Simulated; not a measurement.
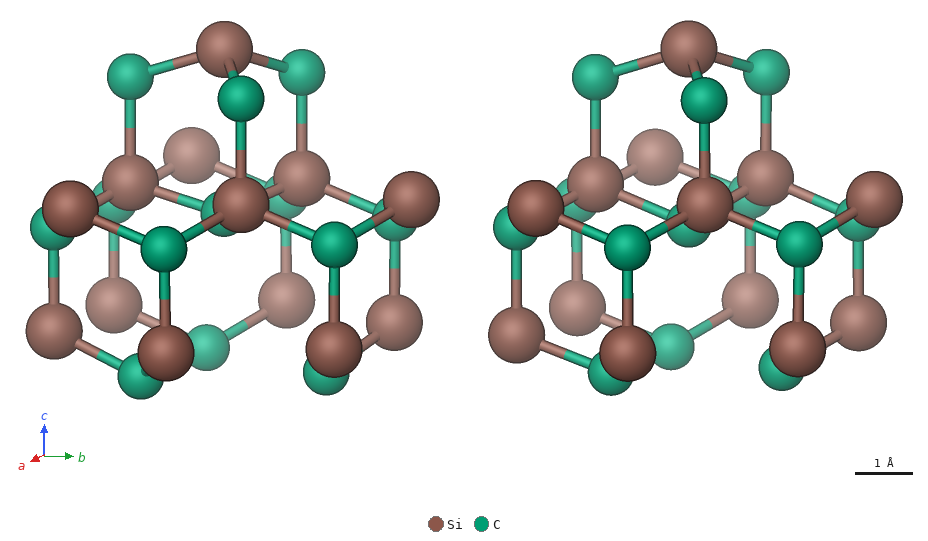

Two geometries of a defect cell of composition Si₄₇C₄₈, drawn at one scale. One is the start of a relaxation, the other its converged end. A ball-and-stick model of the atoms within 4.2 Å of the atom that moves most (axes of the cell of the calculation (origin shifted)), seen slightly off an axis.

Computed with DFT, PBEsol, PAW, plane waves. (plane-wave cutoff 420 eV; k-point mesh 1 × 1 × 1; mesh shifted by (0.25, 0.25, 0.25); collinear spin; atoms relaxed in a fixed cell; force threshold 0.03 eV/Å; at most 80 steps)

Question: Which one is relaxed?

Answer: The left one is the relaxed one. The atom that moves furthest is a C atom (0.19 Å roughly along +c). Largest moves by element: C 0.19 Å, Si 0.08 Å. The cell doesn't change. Among the contacts that change: C–Si 1.939 → 1.836 Å, C–Si 1.950 → 1.877 Å, C–Si 1.897 → 1.844 Å, C–Si 1.840 → 1.884 Å. Among the angles between lasting bonds that change: C–Si–C 111.2° → 104.3°, C–Si–C 110.3° → 104.0°, Si–C–Si 108.4° → 114.1°. After 5 geometry steps the energy has fallen by 1.922 eV per cell of the calculation. The largest force component goes from 2.1 to 0.017 eV/Å. The program noted that the starting moments weren't kept. Cost: 11 s on 1 × NVIDIA GB300 Max-Q with 8 threads of Arm Neoverse-V2, peak memory 1.9 GiB.
